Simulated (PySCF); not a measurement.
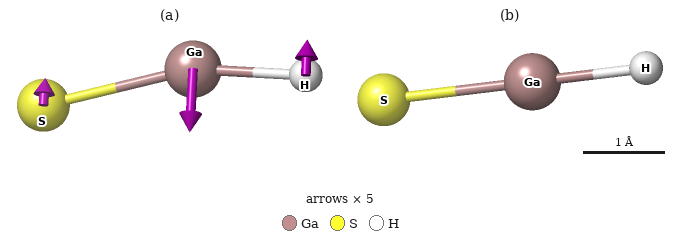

The structure of GaHS before (left) and after (right) a relaxation, at one scale. The purple arrows give the displacements, magnified 5 times.

A ball-and-stick model, seen at a tilt.

It is one of the separated products of a reaction.

Theory: RKS PBE0-D4/def2-TZVP, density fitting in PySCF 2.14.0. 

> What changed between the two?

The energy falls by 7.81 kJ/mol in 11 geometry steps. The atom that moves furthest after the best rigid fit is the Ga atom (0.16 Å). By element the largest moves are Ga 0.16 Å, H 0.09 Å, S 0.07 Å. Near-neighbour distances that change, for instance: Ga–S 2.032 → 2.004 Å, Ga–H 1.542 → 1.534 Å. Bond angles that change, for instance: S–Ga–H 163.8° → 180.0°.

Cost: a run of the PBE0-D4/def2-TZVP relaxation behind this (3 atoms in its input) took 26 s (wall time) on 4 threads of Arm Neoverse V1. The host was shared with other jobs, which can slow a run.
